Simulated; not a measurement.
**Run report: CdTe, single-point calculation**

System: CdTe (Fm-3m, 2 atoms in the cell).
Method: DFT, r2SCAN, plane waves, PAW, no spin polarisation.

The structure was built on a prototype by a generator. The geometry comes from this level: r2SCAN. It belongs to a series of runs on one base structure; here: drawn settings. Figures and captions count atoms from 1; the log counts them from 0 in places.

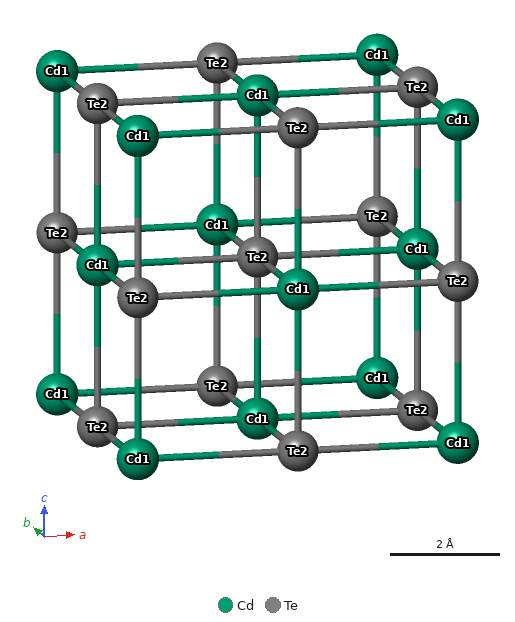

Figure 1. The input geometry (ball-and-stick view of the cell 4 times as large as that of the calculation, set on its symmetry axes, seen slightly off an axis; atoms are numbered from 1 in the order of the input). Near neighbours in the crystal (not all of them lie inside the picture): Cd has 6 Te at 3.04 Å; Te has 6 Cd at 3.04 Å.

### The input
```yaml
crystal:
  lattice:
    - [0.0, 3.0443556738, 3.0443556738]
    - [3.0443556738, 0.0, 3.0443556738]
    - [3.0443556738, 3.0443556738, 0.0]
  atoms:
    - { symbol: Cd, position: [0.0, 0.0, 0.0] }
    - { symbol: Te, position: [0.5, 0.5, 0.5] }
kpoints:
  mp_grid: { grid: [6, 6, 6] }
hamiltonian:
  xc: r2scan
scf:
  occupations: { method: fermi_dirac, width: 0.02 }
output:
  optics:
    e_range: [0, 10]
    de: 0.2
    sigma: 0.03
    scissors: 0
    scheme: gaussian
    drude_damping: 0.02
    bands: scf
  write_density: true
  write_potential: true
  elf: true
  volumetric_format: npy
```

Machine: 4 threads of Arm Neoverse V2, 24 GiB of memory available, shared host.

Run as:
```bash
dft run input.yaml --threads 4 --pin off --max-ram 3686MiB --backend cpu --events-out ev --progress --plain --runs-dir out
```

### Log
```
Engine: dft, aarch64-unknown-linux-gnu
Pseudopotentials: kind: paw
Pseudopotential: Cd, paw, valence charge 20, recommended cutoff 500 eV (meta_gga), Cd.paw
Pseudopotential: Te, paw, valence charge 16, recommended cutoff 500 eV (meta_gga), Te.paw
Functional definition: r2SCAN
  parameter k0 = 0.174
  parameter k1 = 0.065
  parameter a1 = 4.9479
  exchange = r2scan_x(k0 = k0, k1 = k1, a1 = a1)
  correlation = r2scan_c
Crystal: 2 atoms, lattice volume = 56.431 Å³
Basis set: ecut = 500 eV, 1459 PW (Γ), exchange–correlation on 128×128×128 points (64 copies of the dense FFT grid, shifted against one another)
Bands: 22, of which v1, the nominal top of the filled ones, is band 18 counted from 1 (17 counted from 0)
Symmetry: 48 space group operations
Space group: Fm-3m (ITA 225), of the structure as read, at distance tolerance 3.8e-5 Å
k-points: 16 of 216
Non-local potential: Cd, projectors of the file, l = 0: 3, l = 1: 2, l = 2: 2, l = 3: 1
Non-local potential: Te, projectors of the file, l = 0: 2, l = 1: 2, l = 2: 2, l = 3: 2
PAW form: soft (Blöchl's): semilocal exchange-correlation on the pseudo side does not see the compensation charge
PAW frozen core: Cd, regenerated for the run's functional (the file was generated under x = pbe(κ = 0.804, μ = 0.2195149727645171), c = pbe(β = 0.06672455060314922))
PAW frozen core: Te, regenerated for the run's functional (the file was generated under x = pbe(κ = 0.804, μ = 0.2195149727645171), c = pbe(β = 0.06672455060314922))
PAW one-centre angular grid: Cd, 590 points (default); XC on 160 Gauss nodes
PAW one-centre angular grid: Te, 590 points (default); XC on 160 Gauss nodes
Initial density: superposition of atomic densities (neutral atoms: chi_scale 0, normalization atom), corrected by the library's trained network
Initial wavefunctions: pseudopotential atomic-orbital guess
Functional: x = r2scan, c = r2scan; τ floored in thin density (d = 2e-4 eV/Å³)
SCF iter   1: F=—  HF=-15263.782033 eV  |F-HF|=—  |Δ(HF+E_count)|=         —  Δρ=6.27e-3  dr2=1.65e-2  dr2_τ=1.15e-2  ethr=1.77e-3  ⟨swp⟩=6.1  Hψ=1648  notcnv=0
preconditioner: auto → LDOS  [insulator: Δε(μ)=0.326 eV  Ē_g=12.161 eV  σ=0.020 eV  W_gap=0.75  n_scr=14 (ndim 8)  ℏωp=21.0 eV  f_vac=0.029  D(μ)=1.05/eV (n_scr^D=8)  ε∞_Penn≈4.0  β→1.0]
SCF iter   2: F=—  HF=-15263.793821 eV  |F-HF|=—  |Δ(HF+E_count)|=   1.18e-2  Δρ=1.84e-3  dr2=1.12e-3  dr2_τ=7.29e-5  ethr=4.59e-5  ⟨swp⟩=2.9  Hψ=867  notcnv=0
SCF iter   3: F=—  HF=-15263.793806 eV  |F-HF|=—  |Δ(HF+E_count)|=   1.48e-5  Δρ=1.07e-3  dr2=3.90e-4  dr2_τ=2.24e-5  ethr=3.10e-6  ⟨swp⟩=2.0  Hψ=704  notcnv=0
SCF iter   4: F=—  HF=-15263.793655 eV  |F-HF|=—  |Δ(HF+E_count)|=   1.51e-4  Δρ=1.44e-4  dr2=6.97e-6  dr2_τ=5.74e-7  ethr=1.08e-6  ⟨swp⟩=2.0  Hψ=576  notcnv=0
SCF iter   5: F=—  HF=-15263.793676 eV  |F-HF|=—  |Δ(HF+E_count)|=   2.13e-5  Δρ=2.76e-5  dr2=6.13e-7  dr2_τ=5.08e-9  ethr=1.94e-8  ⟨swp⟩=2.0  Hψ=632  notcnv=0
SCF iter   6: F=—  HF=-15263.793655 eV  |F-HF|=—  |Δ(HF+E_count)|=   2.09e-5  Δρ=5.96e-6  dr2=1.43e-8  dr2_τ=5.42e-10  ethr=1.70e-9  ⟨swp⟩=2.0  Hψ=577  notcnv=0
SCF iter   7: F=—  HF=-15263.793655 eV  |F-HF|=—  |Δ(HF+E_count)|=   1.33e-8  Δρ=8.09e-7  dr2=4.21e-10  dr2_τ=2.41e-11  ethr=3.98e-11  ⟨swp⟩=2.0  Hψ=497  notcnv=0
SCF iter   8: F=-15263.793655 eV  HF=-15263.793655 eV  |F-HF|=1.82e-12  |Δ(HF+E_count)|=  2.82e-10  Δρ=1.31e-7  dr2=6.07e-12  dr2_τ=7.54e-13  ethr=1.00e-12  ⟨swp⟩=2.1  Hψ=1195  notcnv=0
SCF 1 converged in 8 iterations: F = -15263.793655 eV  dr2 = 6.07e-12
  greatest PAW one-centre occupation: 1.001 electrons in one spin orbital (limit 2), on the Cd atom at site 0 (counted from 0), in its partial waves of l = 1
Optics k sum: 0 of 16 k-points
Optics k sum: 1 of 16 k-points
Optics k sum: 2 of 16 k-points
Optics k sum: 3 of 16 k-points
Optics k sum: 4 of 16 k-points
Optics k sum: 5 of 16 k-points
Optics k sum: 6 of 16 k-points
Optics k sum: 7 of 16 k-points
Optics k sum: 8 of 16 k-points
Optics k sum: 9 of 16 k-points
Optics k sum: 10 of 16 k-points
Optics k sum: 11 of 16 k-points
Optics k sum: 12 of 16 k-points
Optics k sum: 13 of 16 k-points
Optics k sum: 14 of 16 k-points
Optics k sum: 15 of 16 k-points
Optics k sum: 16 of 16 k-points
Optics k sum: 0 of 16 k-points
Optics k sum: 1 of 16 k-points
Optics k sum: 2 of 16 k-points
Optics k sum: 3 of 16 k-points
Optics k sum: 4 of 16 k-points
Optics k sum: 5 of 16 k-points
Optics k sum: 6 of 16 k-points
Optics k sum: 7 of 16 k-points
Optics k sum: 8 of 16 k-points
Optics k sum: 9 of 16 k-points
Optics k sum: 10 of 16 k-points
Optics k sum: 11 of 16 k-points
Optics k sum: 12 of 16 k-points
Optics k sum: 13 of 16 k-points
Optics k sum: 14 of 16 k-points
Optics k sum: 15 of 16 k-points
Optics k sum: 16 of 16 k-points
Optics k sum: 0 of 16 k-points
Optics k sum: 1 of 16 k-points
Optics k sum: 2 of 16 k-points
Optics k sum: 3 of 16 k-points
Optics k sum: 4 of 16 k-points
Optics k sum: 5 of 16 k-points
Optics k sum: 6 of 16 k-points
Optics k sum: 7 of 16 k-points
Optics k sum: 8 of 16 k-points
Optics k sum: 9 of 16 k-points
Optics k sum: 10 of 16 k-points
Optics k sum: 11 of 16 k-points
Optics k sum: 12 of 16 k-points
Optics k sum: 13 of 16 k-points
Optics k sum: 14 of 16 k-points
Optics k sum: 15 of 16 k-points
Optics k sum: 16 of 16 k-points
Optics k sum: 0 of 16 k-points
Optics k sum: 1 of 16 k-points
Optics k sum: 2 of 16 k-points
Optics k sum: 3 of 16 k-points
Optics k sum: 4 of 16 k-points
Optics k sum: 5 of 16 k-points
Optics k sum: 6 of 16 k-points
Optics k sum: 7 of 16 k-points
Optics k sum: 8 of 16 k-points
Optics k sum: 9 of 16 k-points
Optics k sum: 10 of 16 k-points
Optics k sum: 11 of 16 k-points
Optics k sum: 12 of 16 k-points
Optics k sum: 13 of 16 k-points
Optics k sum: 14 of 16 k-points
Optics k sum: 15 of 16 k-points
Optics k sum: 16 of 16 k-points
Optics k sum: 0 of 16 k-points
Optics k sum: 1 of 16 k-points
Optics k sum: 2 of 16 k-points
Optics k sum: 3 of 16 k-points
Optics k sum: 4 of 16 k-points
Optics k sum: 5 of 16 k-points
Optics k sum: 6 of 16 k-points
Optics k sum: 7 of 16 k-points
Optics k sum: 8 of 16 k-points
Optics k sum: 9 of 16 k-points
Optics k sum: 10 of 16 k-points
Optics k sum: 11 of 16 k-points
Optics k sum: 12 of 16 k-points
Optics k sum: 13 of 16 k-points
Optics k sum: 14 of 16 k-points
Optics k sum: 15 of 16 k-points
Optics k sum: 16 of 16 k-points
SCF converged after 8 iterations
Free energy (F): -15263.793655 eV
Harris-Foulkes:  -15263.793655 eV  (|F-HF|=1.82e-12)
Internal energy: -15263.792382 eV  (E = F + TS)
E sigma→0 (E₀):  -15263.793019 eV
Entropy (-TS):   -0.001273 eV (-0.637 meV/atom)
Fermi energy:    10.085689 eV
--- Per-component energies (eV) ---
  E_band       = -734.424325
  E_kinetic    = 685.774524
  E_local      = -4574.528094  (includes V_loc(G=0)·N_el)
  E_nonlocal   = -275.083018
  E_hartree    = 2358.457409
  E_xc         = -283.355458
  E_vxc        = -356.930462  (∫ρ·V_xc dr)
  E_paw        = -8793.546470  (= ΣΔE_a)
  E_vpaw       = -954.422844  (= ΣTr[D̂ρ^β])
  E_aug_tail   = -0.000031  (compensation charges beyond the density's cutoff)
  E_vtau       = 23.850892  (kinetic-family band-sum trace: ∫τ·v_τ [+ j·A + Jᵃ·Aᵃ] dr)
  E_ewald      = -4381.231330
  E_core_change = -0.279915  (= ΣΔE_core)
  E_smearing   = -0.001273  (= −TS)
  E_closure    = 0.000000  (closes the sum)
  Σ components = -15263.793655   (vs F -15263.793655, Δ=0.00e0)
--- Band table (eV; the first three rows and the last of 16) ---
  k-point 0: bands = ["-95.2856", "-55.4429", "-55.4429", "-55.4429", "-26.8451", "-26.8451", "-26.8353", "-26.8353", "-26.8353", "-1.9671", "1.2689", "1.2689", "1.3068", "1.3068", "1.3068", "9.5271", "9.5271", "9.5271", "10.9783", "17.5981", "17.5981", "17.5981"]
  k-point 1: bands = ["-95.2856", "-55.4429", "-55.4429", "-55.4429", "-26.8450", "-26.8450", "-26.8351", "-26.8350", "-26.8350", "-1.7381", "1.2312", "1.2312", "1.2979", "1.3249", "1.3249", "7.6276", "9.6155", "9.6155", "12.6092", "16.2134", "16.6120", "16.6120"]
  k-point 2: bands = ["-95.2856", "-55.4431", "-55.4429", "-55.4429", "-26.8447", "-26.8447", "-26.8348", "-26.8343", "-26.8343", "-1.1782", "1.1521", "1.1521", "1.2669", "1.3665", "1.3665", "5.6065", "9.8314", "9.8314", "13.3462", "15.0342", "15.0342", "15.4601"]
  k-point 15: bands = ["-95.2856", "-55.4431", "-55.4430", "-55.4430", "-26.8454", "-26.8442", "-26.8352", "-26.8337", "-26.8329", "-1.0217", "1.2323", "1.2777", "1.3663", "1.4254", "2.0724", "6.2347", "6.8083", "7.2419", "11.5353", "15.8594", "16.5920", "18.6364"]
```

### File rho_z.tsv
```
# z_ang	rho[e/angstrom^3]
# format = dft-planar-average/11
# lattice	0.000000000	3.044355674	3.044355674
# lattice	3.044355674	0.000000000	3.044355674
# lattice	3.044355674	3.044355674	0.000000000
# sites	2
# site	48	0.000000000	0.000000000	0.000000000
# site	52	3.044355674	3.044355674	3.044355674
0.000000	1.321000e0
0.134543	1.261686e0
0.269086	1.101154e0
0.403628	8.834967e-1
0.538171	6.607568e-1
0.672714	4.743054e-1
0.807257	3.448039e-1
0.941799	2.722508e-1
1.076342	2.438973e-1
1.210885	2.493803e-1
1.345428	2.912837e-1
1.479971	3.778352e-1
1.614513	5.077856e-1
1.749056	6.632689e-1
1.883599	8.128848e-1
2.018142	9.213730e-1
2.152685	9.610600e-1
2.287227	9.213730e-1
2.421770	8.128848e-1
2.556313	6.632689e-1
2.690856	5.077856e-1
2.825398	3.778352e-1
2.959941	2.912837e-1
3.094484	2.493803e-1
3.229027	2.438973e-1
3.363570	2.722508e-1
3.498112	3.448039e-1
3.632655	4.743054e-1
3.767198	6.607568e-1
3.901741	8.834967e-1
4.036284	1.101154e0
4.170826	1.261686e0
```

### File v_z.tsv
```
# z_ang	v_es[eV]	v_tot[eV]
# format = dft-planar-average/11
# xc	r2scan
# density_cutoff_ev	2000
# datasets	Cd=:simpson_from_first_knot:soft:shift=0	Te=:simpson_from_first_knot:soft:shift=0
# lattice	0.000000000	3.044355674	3.044355674
# lattice	3.044355674	0.000000000	3.044355674
# lattice	3.044355674	3.044355674	0.000000000
# sites	2
# site	48	0.000000000	0.000000000	0.000000000
# site	52	3.044355674	3.044355674	3.044355674
0.000000	6.853886e0	-3.564452e0
0.134543	6.929344e0	-3.516831e0
0.269086	7.137435e0	-3.317906e0
0.403628	7.436610e0	-2.944977e0
0.538171	7.776586e0	-2.476263e0
0.672714	8.114997e0	-1.978792e0
0.807257	8.370722e0	-1.561247e0
0.941799	8.435374e0	-1.370142e0
1.076342	8.347750e0	-1.420787e0
1.210885	8.266644e0	-1.573581e0
1.345428	8.335787e0	-1.638545e0
1.479971	8.665662e0	-1.487911e0
1.614513	9.301653e0	-1.045221e0
1.749056	1.014996e1	-3.457832e-1
1.883599	1.101640e1	4.100397e-1
2.018142	1.166799e1	9.876832e-1
2.152685	1.191052e1	1.207547e0
2.287227	1.166799e1	9.876832e-1
2.421770	1.101640e1	4.100397e-1
2.556313	1.014996e1	-3.457832e-1
2.690856	9.301653e0	-1.045221e0
2.825398	8.665662e0	-1.487911e0
2.959941	8.335787e0	-1.638545e0
3.094484	8.266644e0	-1.573581e0
3.229027	8.347750e0	-1.420787e0
3.363570	8.435374e0	-1.370142e0
3.498112	8.370722e0	-1.561247e0
3.632655	8.114997e0	-1.978792e0
3.767198	7.776586e0	-2.476263e0
3.901741	7.436610e0	-2.944977e0
4.036284	7.137435e0	-3.317906e0
4.170826	6.929344e0	-3.516831e0
```

### File optics_head.txt
```
# E[eV]	eps2_interband_xx	eps2_interband_yy	eps2_interband_zz	eps2_interband_xy	eps2_interband_xz	eps2_interband_yz	eps1_interband_xx	eps1_interband_yy	eps1_interband_zz	eps1_interband_xy	eps1_interband_xz	eps1_interband_yz	eps2_xx	eps2_yy	eps2_zz	eps2_xy	eps2_xz	eps2_yz	eps1_xx	eps1_yy	eps1_zz	eps1
# format = dft-optics/6
# intraband_term = drude
# n_periodic_directions = 3
# eps1_interband_at_0(xx yy zz xy xz yz) = 33.009493 33.009493 33.009493 0.000000 -0.000000 0.000000
# k_sum = mesh_cells
# eps2_relative_error = 0.0046
# drude_weight_relative_error = 0.0194
# eps1_interband_at_0_relative_error = 0.1765
# f_sum_interband_n_eff(xx yy zz) = 8.283512 8.283512 8.283512
# f_sum_interband_n_eff_momentum_only(xx yy zz) = 5.423905 5.423905 5.423905
# fermi_ev = 9.990703
# fermi_mp_grid = 6 6 6
# fermi_mp_shift = 0 0 0
# occupation_method = fermi_dirac
# smearing_width_ev = 2e-2
# drude_damping_ev = 2e-2
# drude_plasma_energy_squared_ev2(xx yy zz xy xz yz) = 9.979847 9.979847 9.979847 0.000000 0.000000 -0.000000
# drude_plasma_energy_ev(xx yy zz) = 3.159090 3.159090 3.159090
# f_sum_intraband_n_eff(xx yy zz) = 0.408437 0.408437 0.408437
# unresolved_interband_energy_squared_ev2(xx yy zz xy xz yz) = 0.000000 0.000000 0.000000 0.000000 0.000000 0.000000
# f_sum_unresolved_interband_n_eff(xx yy zz) = 0.000000 0.000000 0.000000
# f_sum_n_eff(xx yy zz) = 8.691949 8.691949 8.691949 of n_electrons = 36.000000
# loss_f_sum_n_eff(xx yy zz) = 8.691977 8.691977 8.691977
# perfect_screening_sum(xx yy zz) = 1.000000 1.000000 1.000000
# perfect_screening_sum_on_rows(xx yy zz) = 0.939522 0.939522 0.939522
# perfect_screening_limit(xx yy zz) = 1.000000 1.000000 1.000000
# the maxima of the summed bands' own loss function (the loss_summed_bands columns) are measured between the rows too: peak_sampling_summed_bands says what part of their heights the rows count for, and missed_extrema_summed_bands lists those of which they count for under four fifths, the half width
# peak_sampling_summed_bands_xx(least_part_sampled least_sampled_at_ev n_extrema n_missed) = 1.019004e-2 0.8983903425119699 16 1
# missed_extrema_summed_bands_xx_0(kind at_ev height curvature_half_width_ev lorentzian_area_ev part_sampled) = finite 0.8983903425119699 3.326348e0 9.983081e-3 1.043235e-1 1.019004e-2
# peak_sampling_summed_bands_yy(least_part_sampled least_sampled_at_ev n_extrema n_missed) = 1.019004e-2 0.8983903425119701 16 1
# missed_extrema_summed_bands_yy_0(kind at_ev height curvature_half_width_ev lorentzian_area_ev part_sampled) = finite 0.8983903425119701 3.326348e0 9.983081e-3 1.043235e-1 1.019004e-2
# peak_sampling_summed_bands_zz(least_part_sampled least_sampled_at_ev n_extrema n_missed) = 1.019004e-2 0.89839034251197 16 1
# missed_extrema_summed_bands_zz_0(kind at_ev height curvature_half_width_ev lorentzian_area_ev part_sampled) = finite 0.89839034251197 3.326348e0 9.983081e-3 1.043235e-1 1.019004e-2
# n_bands = 22
# the loss_summed_bands columns' heights are not shown to be converged in n_bands (the SCF's count)
# valid_up_to_ev = 5.234852
# loss_band_truncation_warned_of = loss_summed_bands_xx loss_summed_bands_yy loss_summed_bands_zz
# evaluated_top_ev = 115.600000
# all_electron_strengths = true
```

### Results in brief

| quantity | value |
| --- | --- |
| outcome | converged |
| space group (tolerance 0.01 Å) | Fm-3m (225) |
| electrons treated | 36 |
| free energy | −15263.7937 eV |
| Fermi energy | 10.086 eV |
| band gap | none (metallic) |
| wall time | 9.1 s (CPU time 34 s) |
| peak memory | 0.78 GiB |

### Notes

Settings chosen away from the usual ones: drawn settings. The program warns: the optical spectrum is taken on partly filled bands.
